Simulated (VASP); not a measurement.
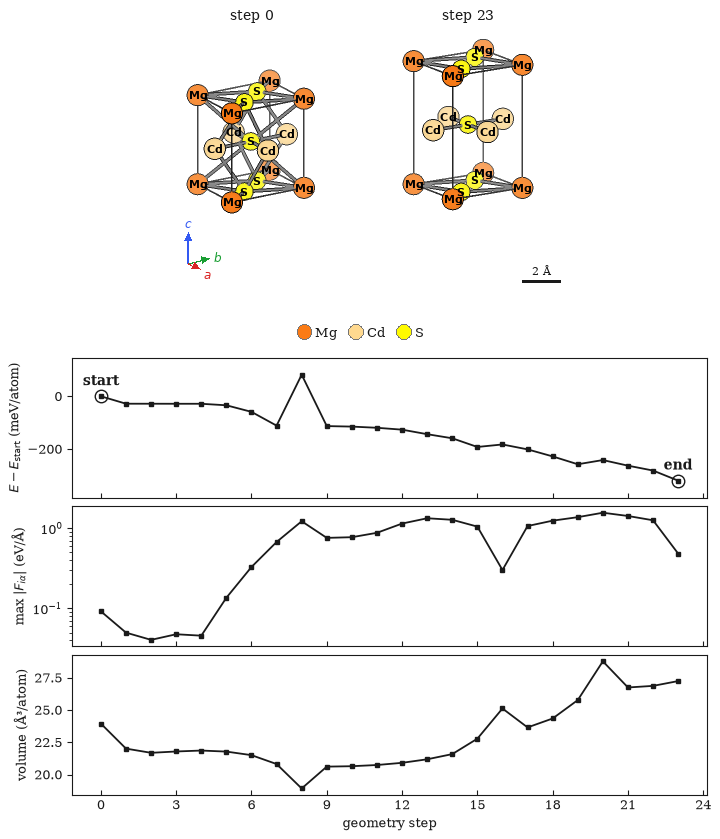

First and last geometry of a relaxation of crystalline MgCd$_{2}$S$_{3}$ (a generated structure, set up in Cmmm), with the history of the run. The picture is a ball-and-stick view of the cell of the calculation, seen slightly off an axis.

The run lets cell and atoms move.

Computed with VASP 6.6.1, Kohn-Sham DFT of a periodic cell, PBE, VASP PAW PBE potentials, recommended.

Input
```
SYSTEM = MgCd2S3
  PREC = Normal
  ENCUT = 520
  EDIFF = 1E-4
  ISMEAR = 0
  SIGMA = 0.15
  LREAL = .False.
  LASPH = .True.
  NELM = 60
  ALGO = Fast
  ISIF = 3
  LWAVE = .False.
  LCHARG = .False.
  GGA = PE
  IBRION = 2
  NSW = 24
  EDIFFG = -0.08
```

Launched with:
```bash
cat potpaw_PBE.64/Mg/POTCAR potpaw_PBE.64/Cd/POTCAR potpaw_PBE.64/S/POTCAR > POTCAR
mpirun -np 1 vasp_std > vasp.out
```

Read the history and describe the run.

The relaxation stopped without meeting its thresholds, so the last structure isn't shown to be converged. The largest moves relative to the cell, 0.45 Å, are those of S atoms. Mg and Cd stay in place. Cell: a = b 5.941 → 5.116 Å (−13.9 %), c 4.803 → 6.635 Å (+38.2 %), γ 122.1° → 109.8°. Volume +13.8 %. Among the contacts that change: Mg–S 3.453 → 2.325 Å, Cd–S 2.927 → 3.637 Å, Mg–S 3.748 → 4.434 Å, Cd–S 2.971 → 2.558 Å. Among the angles between lasting bonds that change: Cd–S–Cd 57.9° → 70.2°, Cd–S–Cd 122.1° → 109.8°. The space group stays Cmmm (No. 65). Over 23 geometry steps the energy falls by 320 meV per atom. Largest force component: 0.092 eV/Å at the start, 0.48 eV/Å at the end. The pressure goes from −3.84 to −1.19 GPa. At step 8 the optimiser overshot: the energy rose above the start, and later steps came back. The volume changes by over a tenth within one run on a fixed set of plane waves, so the end point should be relaxed again from the new cell.

```
step  E − E(0), meV/atom  largest force component, eV/Å  pressure, GPa  volume, Å³/atom
   0                0.00                         0.0920          -3.84           23.944
   1              -28.20                         0.0499          -0.42           22.009
   2              -28.26                         0.0405           0.54           21.683
   3              -28.42                         0.0476           0.37           21.787
   4              -28.43                         0.0457           0.27           21.859
   5              -34.14                         0.1361           0.26           21.778
   6              -59.11                         0.3293           0.66           21.502
   7             -111.36                         0.6755           2.65           20.814
   8               81.90                         1.2265          19.78           18.921
   9             -113.10                         0.7605           3.51           20.614
  10             -115.01                         0.7753           3.64           20.646
  11             -119.53                         0.8801           3.56           20.739
  12             -126.66                         1.1476           4.06           20.908
  13             -143.83                         1.3368           5.61           21.182
  14             -159.36                         1.2790           5.02           21.583
  15             -192.33                         1.0513           4.29           22.778
  16             -182.79                         0.3018           5.09           25.116
  17             -201.48                         1.0689           4.30           23.650
  18             -228.17                         1.2473           2.56           24.342
  19             -257.95                         1.3792          -0.30           25.767
  20             -242.00                         1.5675          -4.18           28.769
  21             -263.29                         1.4273          -1.99           26.744
  22             -281.82                         1.2609          -1.81           26.868
  23             -320.17                         0.4839          -1.19           27.240
```

Limits of the set-up: without a dispersion correction the spacing of layers or molecules that only dispersion holds together is unreliable.

Time and hardware: the PBE cell relaxation behind this (6 atoms in its input) lasted 3.2 min of wall time on one MPI rank of Intel Xeon Platinum 8488C (Sapphire Rapids). The host was shared with other jobs, which can slow a run.
